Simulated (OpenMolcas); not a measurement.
**Ni³⁺ complex: multiconfigurational calculation**

System: Ni³⁺ with 6 ligands (F; octahedron, 1.82 Å), neutralised by 6 outer point charges of +0.5 e, whose field is part of the energies.
Method: state-averaged SS-CASPT2, IPEA shift 0.25, sigma2 shift 0.3 hartree, closed shells 3s 3p of the metal and the valence shells of the ligands correlated, active space 7 electrons in the shell 3d, basis ANO-RCC-VTZP on the metal and ANO-RCC-VDZP on the ligands, DKH2 scalar Hamiltonian, spin-orbit coupling by RASSI with atomic mean-field integrals (OpenMolcas).

Input file:
```
&GATEWAY
Coord
7

Ni 0.0 0.0 0.0
F 1.820000 0.000000 0.000000
F 0.000000 1.820000 0.000000
F -1.820000 0.000000 0.000000
F 0.000000 -1.820000 0.000000
F 0.000000 0.000000 1.820000
F 0.000000 0.000000 -1.820000
Basis=Ni.ANO-RCC-VTZP,F.ANO-RCC-VDZP
Group=XYZ
NoMove
AngMom=0.0 0.0 0.0
AMFI
RICD
XField
3 Angstrom 0
5.020000 0.000000 0.000000 0.500000
0.000000 5.020000 0.000000 0.500000
0.000000 0.000000 5.020000 0.500000
&SEWARD
&RASSCF
FileOrb=start.orb
Symmetry=1
Spin=4
nActEl=7 0 0
Inactive=18 21
Ras2=5 0
CIRoot=10 10 1
SDav=10
CIMx=300
Iter=150 100
PrWF=0.3
OrbListing=Nothing
MaxOrb=0
LevShft=1.0
>>> COPY $Project.JobIph JOB001
&RASSCF
FileOrb=start.orb
Symmetry=1
Spin=2
nActEl=7 0 0
Inactive=18 21
Ras2=5 0
CIRoot=40 40 1
SDav=40
CIMx=300
Iter=150 100
PrWF=0.3
OrbListing=Nothing
MaxOrb=0
LevShft=1.0
>>> COPY $Project.JobIph JOB002
&RASSI
NrOfJobIphs=2 10 40
1 2 3 4 5 6 7 8 9 10
1 2 3 4 5 6 7 8 9 10 11 12 13 14 15 16 17 18 19 20 21 22 23 24 25 26 27
28 29 30 31 32 33 34 35 36 37 38 39 40
IphNames
JOB001
JOB002
EJob
SpinOrbit
DIPRint=1.0
SOCoupling=1000.0
Subsets=2
Property=9
'ANGMOM' 1 'ANGMOM' 2 'ANGMOM' 3 'MLTPL  1' 1 'MLTPL  1' 2 'MLTPL  1' 3
'AMFI' 1 'AMFI' 2 'AMFI' 3
SOProperty=3
'ANGMOM' 1 'ANGMOM' 2 'ANGMOM' 3
>>> COPY JOB001 $Project.JobIph
&CASPT2
Multistate=10 1 2 3 4 5 6 7 8 9 10
NoMult
Frozen=5 6
IPEA=0.25
Sig2=0.3
MaxIter=60
WThr=0.0 0.3 0.05
PrWF=0.5
NoMix
>>> COPY JOB002 $Project.JobIph
&CASPT2
Multistate=40 1 2 3 4 5 6 7 8 9 10 11 12 13 14 15 16 17 18 19 20 21 22
23 24 25 26 27 28 29 30 31 32 33 34 35 36 37 38 39 40
NoMult
Frozen=5 6
IPEA=0.25
Sig2=0.3
MaxIter=60
WThr=0.0 0.3 0.05
PrWF=0.5
NoMix
```

The file start.orb holds starting orbitals from an earlier step. A driver script formed the levels outside the program, from RASSI's spin-orbit matrix and the CASPT2 energies (for multi-state variants, the effective Hamiltonian), averaged over the components of each term or state. The log and the time are those of the CASPT2 step.

Launched with:
```bash
OMP_NUM_THREADS=1 MOLCAS_MEM=2457 MOLCAS_PROJECT=a pymolcas a.inp > a.log  # once for each step of the input, in one work folder
```

Output (extracts):
```
--- CASPT2 ---
Orbital specifications:
      -----------------------

      Symmetry species                           1   2
                                                ag  au
      Frozen orbitals                            5   6
      Inactive orbitals                         13  15
      Active orbitals                            5   0
      Secondary orbitals                        49  50
      Deleted orbitals                           0   0
      Number of basis functions                 72  71
Type of calculation                        SS-CASPT2
      Fock operator                              state-specific
      IPEA shift                                 0.25
      Real shift                                 0.00
      Imaginary shift                            0.00
      Sigma^2 regularizer                        0.30
      The input orbitals will be transformed to quasi-canonical
Reference energy:       -2117.2158497558
      E2 (Non-variational):      -1.9456611248
      Shift correction:          -0.0001430334
      E2 (Variational):          -1.9458041582
      Total energy:           -2119.1616539140
      Residual norm:              0.0000002085
      Reference weight:           0.71062
      Contributions to the CASPT2 correlation energy
      Active & Virtual Only:         -0.1810693266
      One Inactive Excited:          -0.3530422886
      Two Inactive Excited:          -1.4115495096
Reference energy:       -2117.2158497558
      E2 (Non-variational):      -1.9458896516
      Shift correction:          -0.0001467148
      E2 (Variational):          -1.9460363664
      Total energy:           -2119.1618861222
      Residual norm:              0.0000002482
      Reference weight:           0.71036
      Contributions to the CASPT2 correlation energy
      Active & Virtual Only:         -0.1810993782
      One Inactive Excited:          -0.3530654287
      Two Inactive Excited:          -1.4117248447
::    CASPT2 Root  1     Total energy:  -2119.16165391
::    CASPT2 Root  2     Total energy:  -2119.16188612
::    CASPT2 Root  3     Total energy:  -2119.16188366
::    CASPT2 Root  4     Total energy:  -2119.09069604
::    CASPT2 Root  5     Total energy:  -2119.09072926
::    CASPT2 Root  6     Total energy:  -2119.09070364
::    CASPT2 Root  7     Total energy:  -2119.01416025
::    CASPT2 Root  8     Total energy:  -2119.03056776
::    CASPT2 Root  9     Total energy:  -2119.03056691
::    CASPT2 Root 10     Total energy:  -2119.03056612
--- CASPT2 ---
Orbital specifications:
      -----------------------

      Symmetry species                           1   2
                                                ag  au
      Frozen orbitals                            5   6
      Inactive orbitals                         13  15
      Active orbitals                            5   0
      Secondary orbitals                        49  50
      Deleted orbitals                           0   0
      Number of basis functions                 72  71
Type of calculation                        SS-CASPT2
      Fock operator                              state-specific
      IPEA shift                                 0.25
      Real shift                                 0.00
      Imaginary shift                            0.00
      Sigma^2 regularizer                        0.30
      The input orbitals will be transformed to quasi-canonical
Reference energy:       -2117.1649081558
      E2 (Non-variational):      -1.9908848951
      Shift correction:          -0.0002180748
      E2 (Variational):          -1.9911029700
      Total energy:           -2119.1560111258
      Residual norm:              0.0000002851
      Reference weight:           0.70484
      Contributions to the CASPT2 correlation energy
      Active & Virtual Only:         -0.1845248529
      One Inactive Excited:          -0.3723096235
      Two Inactive Excited:          -1.4340504188
Reference energy:       -2117.1649081556
      E2 (Non-variational):      -1.9909746848
      Shift correction:          -0.0002201308
      E2 (Variational):          -1.9911948157
      Total energy:           -2119.1561029712
      Residual norm:              0.0000002992
      Reference weight:           0.70480
      Contributions to the CASPT2 correlation energy
      Active & Virtual Only:         -0.1845275099
      One Inactive Excited:          -0.3723893636
      Two Inactive Excited:          -1.4340578113
::    CASPT2 Root  1     Total energy:  -2119.15601113
::    CASPT2 Root  2     Total energy:  -2119.15610297
::    CASPT2 Root  3     Total energy:  -2119.09238147
::    CASPT2 Root  4     Total energy:  -2119.09236494
::    CASPT2 Root  5     Total energy:  -2119.09237571
::    CASPT2 Root  6     Total energy:  -2119.09688973
::    CASPT2 Root  7     Total energy:  -2119.09690306
::    CASPT2 Root  8     Total energy:  -2119.09692317
::    CASPT2 Root  9     Total energy:  -2119.08031223
::    CASPT2 Root 10     Total energy:  -2119.08029083
::    CASPT2 Root 11     Total energy:  -2119.08036197
::    CASPT2 Root 12     Total energy:  -2119.03581592
::    CASPT2 Root 13     Total energy:  -2119.03261443
::    CASPT2 Root 14     Total energy:  -2119.03260661
::    CASPT2 Root 15     Total energy:  -2119.03260469
::    CASPT2 Root 16     Total energy:  -2119.00876516
::    CASPT2 Root 17     Total energy:  -2119.00870195
::    CASPT2 Root 18     Total energy:  -2119.00872759
::    CASPT2 Root 19     Total energy:  -2119.00509964
::    CASPT2 Root 20     Total energy:  -2119.00444930
::    CASPT2 Root 21     Total energy:  -2118.98526958
::    CASPT2 Root 22     Total energy:  -2118.98526985
::    CASPT2 Root 23     Total energy:  -2118.98527987
::    CASPT2 Root 24     Total energy:  -2118.96894545
::    CASPT2 Root 25     Total energy:  -2118.96888291
::    CASPT2 Root 26     Total energy:  -2118.96887411
::    CASPT2 Root 27     Total energy:  -2118.94205543
::    CASPT2 Root 28     Total energy:  -2118.94221664
::    CASPT2 Root 29     Total energy:  -2118.97971377
::    CASPT2 Root 30     Total energy:  -2118.97976579
```

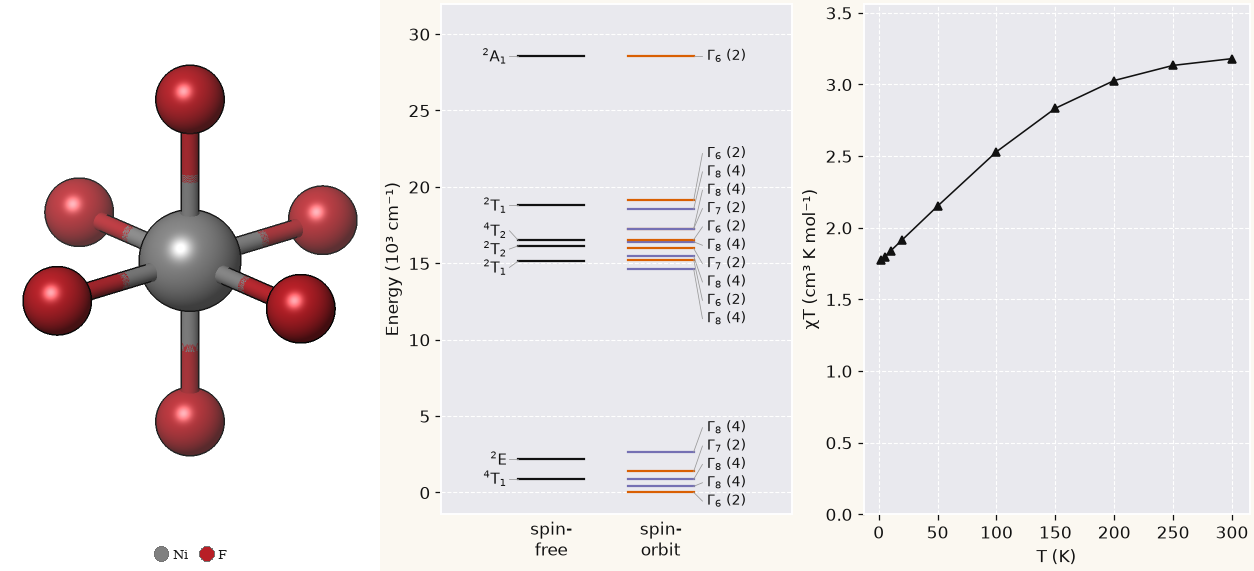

**Figure 1.** Ni³⁺ (3d⁷) with 6 ligands, F⁻, at 1.82 Å (arrangement: octahedron, Oh), neutralised by outer point charges of +0.5 e, and its levels and susceptibility. Labels give the representation in O, Td, D4 or D3 as the site allows (double group for half-integer spin) where it could be assigned and, in brackets, the degeneracy; spin-free states, where drawn, share the zero of the spin-orbit levels. Powder susceptibility by Van Vleck's formula. The ground level is Γ₆, a Kramers doublet, 100 % from states of spin multiplicity 4. Its principal g values are 4.33, 4.33 and 4.33, isotropic. The next level lies at 396 cm⁻¹ (Γ₈). The lowest spin-free state is ⁴T₁; of the same spin there follows at 15,600 cm⁻¹ (⁴T₂) above it. χT is 1.77 cm³ K mol⁻¹ at 2 K and 3.18 at 300 K, an effective moment of 5.04 μB.

Key numbers:

- outcome: converged
- energy of the lowest spin-free term: −2119.16181 hartree
- energy of the lowest spin-orbit level: −2119.16588 hartree
- CASPT2 correlation energy: −1.9460 hartree
- largest spread among components of a term: 142.7 cm⁻¹
- lowest reference weight: 0.695
- hardware: 1 thread of Arm Neoverse V2, 24 GiB of memory available, shared host
- wall time: 3.5 min
- peak memory: 0.2 GiB

Remarks:

The components of ²E, which symmetry makes degenerate, are split by 143 cm⁻¹ in CASPT2, and those of 3 more by over 50 cm⁻¹. This is an artefact; the levels of such states rest on averages and are uncertain by about as much. Limits: small active space favours high spin, ground spin may be wrong; with a single d shell and no ligand orbitals active, the ligand field and the g values of a late 3d ion can be well off; distances are set from ionic radii, not optimised.
